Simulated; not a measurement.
# C2H6O + H2O: molecular dynamics

The plan is to follow the two partners and see whether they stay together, part or react. The start is relaxed first. Runs: 163 steps of 0.5 fs under a Nosé-Hoover thermostat, set from 400 K to 100 K by a schedule; 200 steps of 0.5 fs under a Nosé-Hoover thermostat at 400 K; 266 steps of 0.5 fs at constant energy, with velocities drawn for 400 K. SMILES of the start: O.COC.

Method: RKS PBE0/STO-3G.

## Step 1: The starting structure

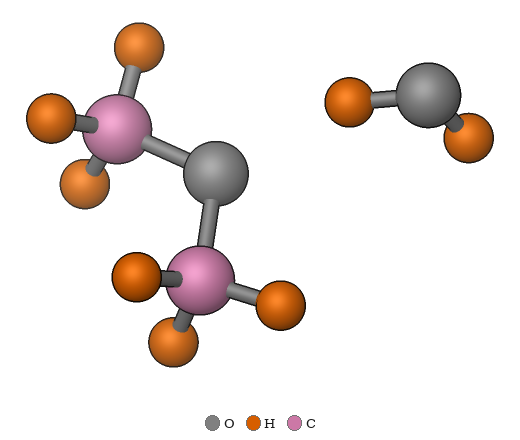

Start, viewed from a chosen angle; oxygen grey, hydrogen orange, carbon pink.

Structure file:

```xyz
12

O    -0.1965   -0.0590   -2.8041
H     0.0282    0.8718   -2.8706
H    -0.0215   -0.3087   -1.8879
C     1.0377   -0.6163    1.0172
O     0.2249    0.0019    0.0515
C    -0.9745    0.5104    0.5826
H     1.3238    0.0924    1.8028
H     1.9287   -0.9650    0.5005
H     0.5247   -1.4682    1.4790
H    -0.7757    1.2854    1.3319
H    -1.5295    0.9401   -0.2483
H    -1.5704   -0.2848    1.0451
```

## Step 2: Preparing the start

input.yaml

```yaml
crystal:
  periodic: [false, false, false]
  atoms:
    - { symbol: O, position_ang: [-0.1965, -0.059, -2.8041] }
    - { symbol: H, position_ang: [0.0282, 0.8718, -2.8706] }
    - { symbol: H, position_ang: [-0.0215, -0.3087, -1.8879] }
    - { symbol: C, position_ang: [1.0377, -0.6163, 1.0172] }
    - { symbol: O, position_ang: [0.2249, 0.0019, 0.0515] }
    - { symbol: C, position_ang: [-0.9745, 0.5104, 0.5826] }
    - { symbol: H, position_ang: [1.3238, 0.0924, 1.8028] }
    - { symbol: H, position_ang: [1.9287, -0.965, 0.5005] }
    - { symbol: H, position_ang: [0.5247, -1.4682, 1.479] }
    - { symbol: H, position_ang: [-0.7757, 1.2854, 1.3319] }
    - { symbol: H, position_ang: [-1.5295, 0.9401, -0.2483] }
    - { symbol: H, position_ang: [-1.5704, -0.2848, 1.0451] }
basis:
  gaussian: { orbitals: STO-3G }
hamiltonian:
  xc: pbe0
relax:
  f_tol: 0.02
  max_steps: 40
scf:
  lower_state_search: "off"
```

Run with:

```bash
$ dft run input.yaml --threads 1 --pin off --max-ram 2048MiB --backend cpu --events-out ev --progress --plain --runs-dir out
```

Log:

```text
Warning: RAYON_NUM_THREADS=1 ignored (pool sized by the plan → 1); use --threads N
The last accepted step is kept in <dir> (removed where the run ends without a failure and the disk answers)
Engine: dft, x86_64-unknown-linux-gnu
Functional definition: PBE0
  parameter a = 0.25
  parameter kappa = 0.804
  parameter beta = 0.06672455060314922
  exchange = (1 - a)*pbe_x(kappa = kappa, mu = beta*pi^2/3) + a*exact_x
  correlation = pbe_c(beta = beta)
these checks for a lower state are left out or cut short: stability, starts, cluster_reference, orbital_swaps, neighbouring_geometries, increment
417 factors; integrals over basis functions are off by at most 1.1e-5 eV
mean field evaluation 1: about -6206.5044 eV, gradient 1.9e1 eV
mean field evaluation 2: about -6207.0957 eV, gradient 1.4e1 eV
mean field evaluation 4: about -6207.6571 eV, gradient 5.4e-1 eV
mean field evaluation 8: about -6207.6293 eV, gradient 7.7e-3 eV
mean field -6207.62925670 eV, -228.1261675014 hartree, gradient 2.4e-6 eV, S^2 0.000000; 0 other end points of the search recorded, 0 dependent functions left out
the calculation of the forces begins
reference -6207.62927520 eV, -228.1261681814 hartree; 18, 18 occupied and 10, 10 virtual orbitals, 417 factors
relax step   1: F+E_penalty+E_count = -6207.62925670 eV  Δ(F+E_penalty+E_count) = +0.000e0 eV  max|allowed force component| = 3.390e0 eV/Å  Δτ_max = 0.0000 Å  (12 SCF iters, accepted)
these checks for a lower state are left out or cut short: stability, starts, cluster_reference, orbital_swaps, neighbouring_geometries, increment
417 factors; integrals over basis functions are off by at most 1.2e-5 eV
mean field evaluation 16: about -6208.0992 eV, gradient 1.4e-1 eV
mean field -6208.06500070 eV, -228.1421807983 hartree, gradient 3.0e-6 eV, S^2 0.000000; 0 other end points of the search recorded, 0 dependent functions left out
the calculation of the forces begins
reference -6208.06501903 eV, -228.1421814716 hartree; 18, 18 occupied and 10, 10 virtual orbitals, 417 factors
relax step   2: F+E_penalty+E_count = -6208.06500070 eV  Δ(F+E_penalty+E_count) = -4.357e-1 eV  max|allowed force component| = 7.627e-1 eV/Å  Δτ_max = 0.1934 Å  (16 SCF iters, accepted)
these checks for a lower state are left out or cut short: stability, starts, cluster_reference, orbital_swaps, neighbouring_geometries, increment
417 factors; integrals over basis functions are off by at most 1.6e-5 eV
mean field -6208.09432679 eV, -228.1432585121 hartree, gradient 4.4e-6 eV, S^2 0.000000; 0 other end points of the search recorded, 0 dependent functions left out
the calculation of the forces begins
reference -6208.09434509 eV, -228.1432591845 hartree; 18, 18 occupied and 10, 10 virtual orbitals, 417 factors
relax step   3: F+E_penalty+E_count = -6208.09432679 eV  Δ(F+E_penalty+E_count) = -2.933e-2 eV  max|allowed force component| = 7.453e-1 eV/Å  Δτ_max = 0.1949 Å  (17 SCF iters, accepted)
these checks for a lower state are left out or cut short: stability, starts, cluster_reference, orbital_swaps, neighbouring_geometries, increment
417 factors; integrals over basis functions are off by at most 2.1e-5 eV
mean field evaluation 32: about -6208.1219 eV, gradient 1.4e-4 eV
mean field -6208.12188724 eV, -228.1442713399 hartree, gradient 2.7e-6 eV, S^2 0.000000; 0 other end points of the search recorded, 0 dependent functions left out
the calculation of the forces begins
reference -6208.12190551 eV, -228.1442720112 hartree; 18, 18 occupied and 10, 10 virtual orbitals, 417 factors
relax step   4: F+E_penalty+E_count = -6208.12188724 eV  Δ(F+E_penalty+E_count) = -2.756e-2 eV  max|allowed force component| = 3.240e-1 eV/Å  Δτ_max = 0.0981 Å  (16 SCF iters, accepted)
these checks for a lower state are left out or cut short: stability, starts, cluster_reference, orbital_swaps, neighbouring_geometries, increment
417 factors; integrals over basis functions are off by at most 3.7e-5 eV
mean field -6208.13292967 eV, -228.1446771417 hartree, gradient 3.6e-6 eV, S^2 0.000000; 0 other end points of the search recorded, 0 dependent functions left out
the calculation of the forces begins
reference -6208.13294796 eV, -228.1446778139 hartree; 18, 18 occupied and 10, 10 virtual orbitals, 417 factors
relax step   5: F+E_penalty+E_count = -6208.13292967 eV  Δ(F+E_penalty+E_count) = -1.104e-2 eV  max|allowed force component| = 1.272e-1 eV/Å  Δτ_max = 0.1321 Å  (16 SCF iters, accepted)
these checks for a lower state are left out or cut short: stability, starts, cluster_reference, orbital_swaps, neighbouring_geometries, increment
418 factors; integrals over basis functions are off by at most 2.6e-5 eV
mean field -6208.12952927 eV, -228.1445521793 hartree, gradient 4.2e-6 eV, S^2 0.000000; 0 other end points of the search recorded, 0 dependent functions left out
the calculation of the forces begins
reference -6208.12954766 eV, -228.1445528550 hartree; 18, 18 occupied and 10, 10 virtual orbitals, 418 factors
relax step   6: F+E_penalty+E_count = -6208.12952927 eV  Δ(F+E_penalty+E_count) = +3.400e-3 eV  max|allowed force component| = 3.634e-1 eV/Å  Δτ_max = 0.1995 Å  (15 SCF iters, rejected (line search))
these checks for a lower state are left out or cut short: stability, starts, cluster_reference, orbital_swaps, neighbouring_geometries, increment
418 factors; integrals over basis functions are off by at most 2.3e-5 eV
mean field -6208.14444954 eV, -228.1451004892 hartree, gradient 2.8e-6 eV, S^2 0.000000; 0 other end points of the search recorded, 0 dependent functions left out
the calculation of the forces begins
reference -6208.14446773 eV, -228.1451011577 hartree; 18, 18 occupied and 10, 10 virtual orbitals, 418 factors
relax step   7: F+E_penalty+E_count = -6208.14444954 eV  Δ(F+E_penalty+E_count) = -1.152e-2 eV  max|allowed force component| = 3.987e-2 eV/Å  Δτ_max = 0.0995 Å  (16 SCF iters, accepted)
these checks for a lower state are left out or cut short: stability, starts, cluster_reference, orbital_swaps, neighbouring_geometries, increment
418 factors; integrals over basis functions are off by at most 3.8e-5 eV
mean field -6208.14998205 eV, -228.1453038052 hartree, gradient 3.0e-6 eV, S^2 0.000000; 0 other end points of the search recorded, 0 dependent functions left out
the calculation of the forces begins
reference -6208.15000024 eV, -228.1453044735 hartree; 18, 18 occupied and 10, 10 virtual orbitals, 418 factors
relax step   8: F+E_penalty+E_count = -6208.14998205 eV  Δ(F+E_penalty+E_count) = -5.533e-3 eV  max|allowed force component| = 9.957e-2 eV/Å  Δτ_max = 0.0974 Å  (16 SCF iters, accepted)
these checks for a lower state are left out or cut short: stability, starts, cluster_reference, orbital_swaps, neighbouring_geometries, increment
418 factors; integrals over basis functions are off by at most 4.7e-5 eV
mean field evaluation 64: about -6208.1174 eV, gradient 3.2e0 eV
mean field -6208.15197090 eV, -228.1453768942 hartree, gradient 2.9e-6 eV, S^2 0.000000; 0 other end points of the search recorded, 0 dependent functions left out
the calculation of the forces begins
reference -6208.15198912 eV, -228.1453775637 hartree; 18, 18 occupied and 10, 10 virtual orbitals, 418 factors
relax step   9: F+E_penalty+E_count = -6208.15197090 eV  Δ(F+E_penalty+E_count) = -1.989e-3 eV  max|allowed force component| = 1.538e-1 eV/Å  Δτ_max = 0.0860 Å  (16 SCF iters, accepted)
these checks for a lower state are left out or cut short: stability, starts, cluster_reference, orbital_swaps, neighbouring_geometries, increment
419 factors; integrals over basis functions are off by at most 4.9e-5 eV
mean field -6208.15369449 eV, -228.1454402348 hartree, gradient 3.1e-6 eV, S^2 0.000000; 0 other end points of the search recorded, 0 dependent functions left out
the calculation of the forces begins
reference -6208.15371268 eV, -228.1454409034 hartree; 18, 18 occupied and 10, 10 virtual orbitals, 419 factors
relax step  10: F+E_penalty+E_count = -6208.15369449 eV  Δ(F+E_penalty+E_count) = -1.724e-3 eV  max|allowed force component| = 3.656e-2 eV/Å  Δτ_max = 0.0243 Å  (17 SCF iters, accepted)
these checks for a lower state are left out or cut short: stability, starts, cluster_reference, orbital_swaps, neighbouring_geometries, increment
419 factors; integrals over basis functions are off by at most 4.9e-5 eV
mean field -6208.15391528 eV, -228.1454483487 hartree, gradient 3.1e-6 eV, S^2 0.000000; 0 other end points of the search recorded, 0 dependent functions left out
the calculation of the forces begins
reference -6208.15393347 eV, -228.1454490170 hartree; 18, 18 occupied and 10, 10 virtual orbitals, 419 factors
relax step  11: F+E_penalty+E_count = -6208.15391528 eV  Δ(F+E_penalty+E_count) = -2.208e-4 eV  max|allowed force component| = 1.542e-2 eV/Å  Δτ_max = 0.0180 Å  (17 SCF iters, accepted)
Total energy: -6208.15393347 eV, -228.1454490170 hartree
Atom 0 at    -0.122915    -0.486646    -2.482142 Å, force    -0.007995    -0.015422    -0.004878 eV/Å
Atom 1 at     0.290826     0.301494    -2.976020 Å, force     0.003203     0.004141     0.008619 eV/Å
Atom 2 at     0.017669    -0.140988    -1.524881 Å, force     0.005084     0.011321    -0.001025 eV/Å
Atom 3 at     1.020572    -0.518685     0.800037 Å, force    -0.003325     0.006557    -0.007261 eV/Å
Atom 4 at     0.245090     0.430111     0.004996 Å, force    -0.006638    -0.004859     0.010776 eV/Å
Atom 5 at    -1.036850     0.627950     0.676901 Å, force     0.011533     0.000698    -0.007985 eV/Å
Atom 6 at     1.223297    -0.125146     1.815101 Å, force     0.000148    -0.001468     0.000412 eV/Å
Atom 7 at     1.977904    -0.668096     0.273181 Å, force     0.001398     0.000083    -0.000183 eV/Å
Atom 8 at     0.507591    -1.495946     0.896564 Å, force     0.001013    -0.001091     0.000288 eV/Å
Atom 9 at    -0.901336     1.059047     1.687894 Å, force    -0.001598    -0.000996     0.000387 eV/Å
Atom 10 at    -1.615087     1.334411     0.058066 Å, force    -0.001130     0.001071     0.000509 eV/Å
Atom 11 at    -1.606861    -0.317507     0.770003 Å, force    -0.001694    -0.000034     0.000344 eV/Å
Dipole moment:     0.061606     0.192494     0.594106 e Å
Checks for a lower state left out: stability, starts, cluster_reference, orbital_swaps, neighbouring_geometries, increment
```

Wall time 50 s (1 thread of Intel Xeon at 2.50GHz (Skylake/Cascade Lake), shared host); peak memory 0.1 GiB.

Relaxation path:

```
step  energy from step 1 (eV)  largest force component (eV/Å)
   1                   0.0000                          3.3902
   2                  -0.4357                          0.7627
   3                  -0.4651                          0.7453
   4                  -0.4926                          0.3240
   5                  -0.5037                          0.1272
  6x                  -0.5003                          0.3634
   7                  -0.5152                          0.0399
   8                  -0.5207                          0.0996
   9                  -0.5227                          0.1538
  10                  -0.5244                          0.0366
  11                  -0.5247                          0.0154
```

Step 1 is the start. 1 step was tried and not accepted (marked x).

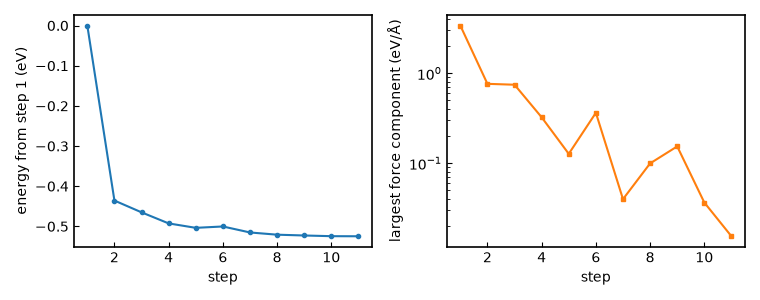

Energy and largest force along the relaxation.

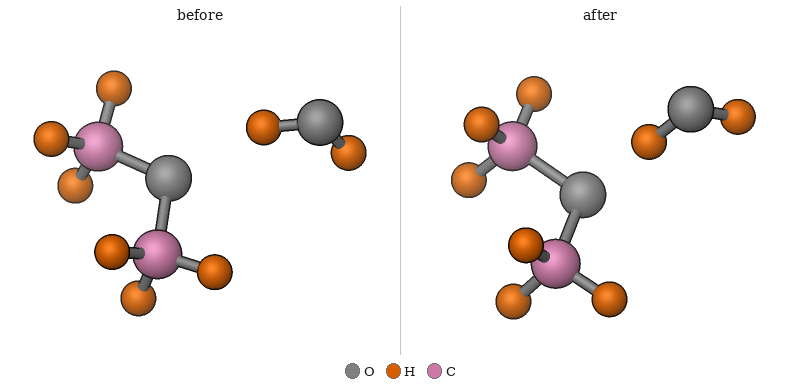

The structure before (left) and after (right), drawn at the same scale.

After: Bond lengths: O1–H2 1.018 Å, O1–H3 1.027 Å, C4–O5 1.461 Å, O5–C6 1.461 Å, C4–H7 1.107 Å, C4–H8 1.103 Å, C4–H9 1.108 Å, C6–H10 1.107 Å, C6–H11 1.103 Å, C6–H12 1.108 Å. Angles: H2–O1–H3 97.8°, C4–O5–C6 107.7°, O5–C4–H7 111.4°, O5–C4–H8 106.8°, O5–C4–H9 112.0°, H7–C4–H8 109.1°, H7–C4–H9 108.6°, H8–C4–H9 108.9°, O5–C6–H10 111.4°, O5–C6–H11 106.8°, O5–C6–H12 112.0°, H10–C6–H11 109.1°, H10–C6–H12 108.6°, H11–C6–H12 108.9°.

## Step 3: Run 1

163 steps of 0.5 fs under a Nosé-Hoover thermostat, set from 400 K to 100 K by a schedule, from the relaxed start.

input.yaml

```yaml
crystal:
  periodic: [false, false, false]
  atoms:
    - { symbol: O, position_ang: [-0.122915, -0.486646, -2.482142] }
    - { symbol: H, position_ang: [0.290826, 0.301494, -2.97602] }
    - { symbol: H, position_ang: [0.017669, -0.140988, -1.524881] }
    - { symbol: C, position_ang: [1.020572, -0.518685, 0.800037] }
    - { symbol: O, position_ang: [0.24509, 0.430111, 0.004996] }
    - { symbol: C, position_ang: [-1.03685, 0.62795, 0.676901] }
    - { symbol: H, position_ang: [1.223297, -0.125146, 1.815101] }
    - { symbol: H, position_ang: [1.977904, -0.668096, 0.273181] }
    - { symbol: H, position_ang: [0.507591, -1.495946, 0.896564] }
    - { symbol: H, position_ang: [-0.901336, 1.059047, 1.687894] }
    - { symbol: H, position_ang: [-1.615087, 1.334411, 0.058066] }
    - { symbol: H, position_ang: [-1.606861, -0.317507, 0.770003] }
basis:
  gaussian: { orbitals: STO-3G }
hamiltonian:
  xc: pbe0
md:
  timestep: 0.5
  n_steps: 163
  ensemble: nvt_nose_hoover
  temperature: 400.0
  initial_velocities: maxwell_boltzmann
  seed: 735391
  temperature_schedule:
    - { n_steps: 40, end_temperature: 400.0 }
    - { n_steps: 122, end_temperature: 100.0 }
scf:
  lower_state_search: "off"
```

Run with:

```bash
$ dft run input.yaml --threads 1 --pin off --max-ram 2048MiB --backend cpu --events-out ev --progress --plain --runs-dir out
```

Log, cut to the lines that bear on the results:

```text
Warning: RAYON_NUM_THREADS=1 ignored (pool sized by the plan → 1); use --threads N
[...]
[... 1 set-up line as earlier in the session ...]
[...]
416 factors; integrals over basis functions are off by at most 1.1e-5 eV
[...]
mean field -6208.15393359 eV, -228.1454490216 hartree, gradient 8.0e-6 eV, S^2 0.000000; 0 other end points of the search recorded, 0 dependent functions left out
[...]
reference -6208.15395152 eV, -228.1454496804 hartree; 18, 18 occupied and 10, 10 virtual orbitals, 416 factors
[...]
md step    60: t =    30.00 fs  T =   266.2 K (target 352.0 K)  F+E_penalty+E_count = -6207.96716234 eV  E_kin = 0.344145 eV  conserved = -6207.63411929 eV  (19 SCF iters)
[...]
md step    79: t =    39.50 fs  T =   270.2 K (target 305.3 K)  F+E_penalty+E_count = -6207.96395474 eV  E_kin = 0.349214 eV  conserved = -6207.63384504 eV  (19 SCF iters)
md step    80: t =    40.00 fs  T =   281.3 K (target 302.9 K)  F+E_penalty+E_count = -6207.97811834 eV  E_kin = 0.363566 eV  conserved = -6207.63423578 eV  (18 SCF iters)
```

## Step 4: The output, continued: dynamics from the start

Output, continued, cut to the lines that bear on the results:

```text
md step    81: t =    40.50 fs  T =   287.7 K (target 300.4 K)  F+E_penalty+E_count = -6207.98610414 eV  E_kin = 0.371820 eV  conserved = -6207.63456900 eV  (19 SCF iters)
[...]
md step   101: t =    50.50 fs  T =   263.9 K (target 251.2 K)  F+E_penalty+E_count = -6207.94549697 eV  E_kin = 0.341113 eV  conserved = -6207.63475336 eV  (18 SCF iters)
[...]
Atom 9 at    -1.025807     0.565178     1.786024 Å, force     0.335666    -0.147208     0.110650 eV/Å
Atom 10 at    -1.538575     1.507669     0.354323 Å, force    -0.213340    -0.632921     0.194870 eV/Å
Atom 11 at    -1.620885    -0.297663     0.336378 Å, force    -0.606499    -0.832729    -0.318553 eV/Å
Dipole moment:     0.130688    -0.140901     0.634599 e Å
Checks for a lower state left out: stability, starts, cluster_reference, orbital_swaps, neighbouring_geometries, increment
```

It took 11 min on 1 thread of Intel Xeon at 2.50GHz (Skylake/Cascade Lake), shared host; peak memory 0.091 GiB.

## Step 5: Frames and traces

The trajectory, every 7 steps (energies from step 0):

```
time (fs)  T (K)  potential energy change (meV/atom)  conserved energy change (meV/atom)  closest contact of the partners (Å)
      0.0    400                                 0.0                                0.00                                 1.65
      3.5    217                                20.0                                0.24                                 1.65
      7.0    138                                28.7                                0.42                                 1.60
     10.5    289                                12.2                                0.16                                 1.66
     14.0    238                                17.7                                0.14                                 1.66
     17.5    184                                23.8                                0.31                                 1.63
     21.0    218                                20.3                                0.30                                 1.66
     24.5    232                                18.9                                0.21                                 1.61
     28.0    242                                18.1                                0.24                                 1.65
     31.5    247                                17.8                                0.26                                 1.67
     35.0    177                                25.6                                0.31                                 1.63
     38.5    249                                18.1                                0.26                                 1.72
     42.0    253                                17.9                                0.23                                 1.68
     45.5    181                                25.9                                0.28                                 1.69
     49.0    235                                20.5                                0.29                                 1.77
     52.5    178                                27.0                                0.29                                 1.73
     56.0    199                                24.8                                0.19                                 1.79
     59.5    221                                22.8                                0.26                                 1.76
     63.0    177                                28.0                                0.31                                 1.74
     66.5    203                                25.4                                0.24                                 1.79
     70.0    245                                21.2                                0.28                                 1.68
     73.5    199                                26.6                                0.34                                 1.68
     77.0    208                                25.7                                0.22                                 1.66
     80.5    240                                22.5                                0.19                                 1.60
     81.5    241                                22.4                                0.15                                 1.61
```

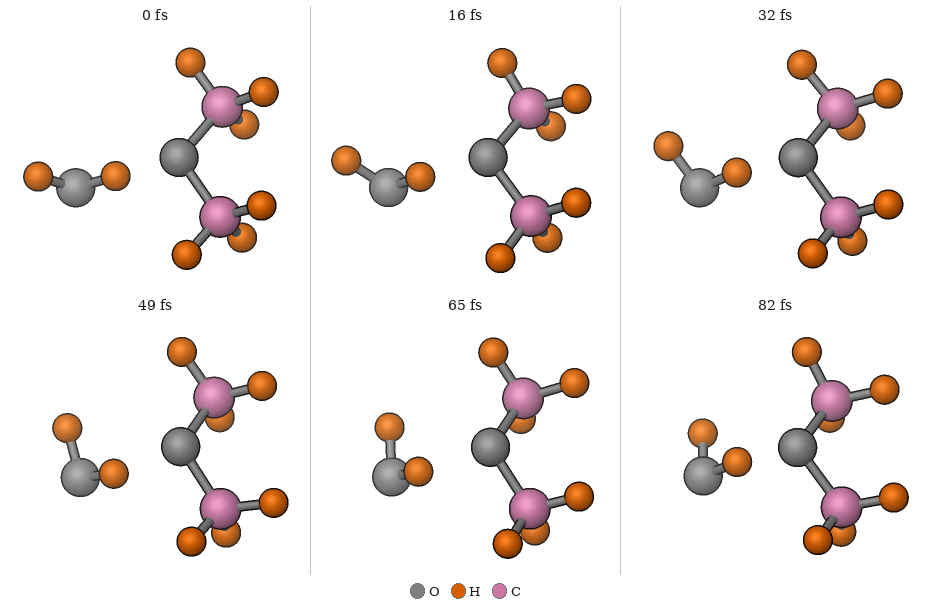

Six frames of the run, seen from a chosen angle. Sticks join atoms within a bonding distance in each frame.

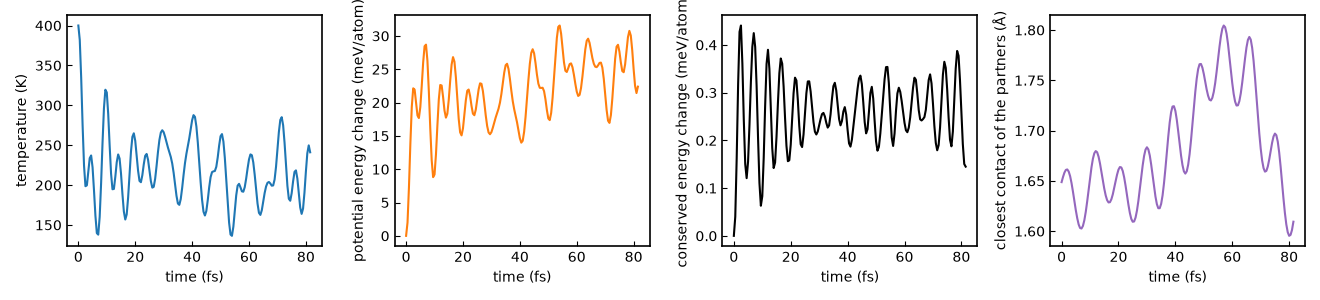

Traces against time; each panel has its own scale.

(Part 1 of 3 ends here.)
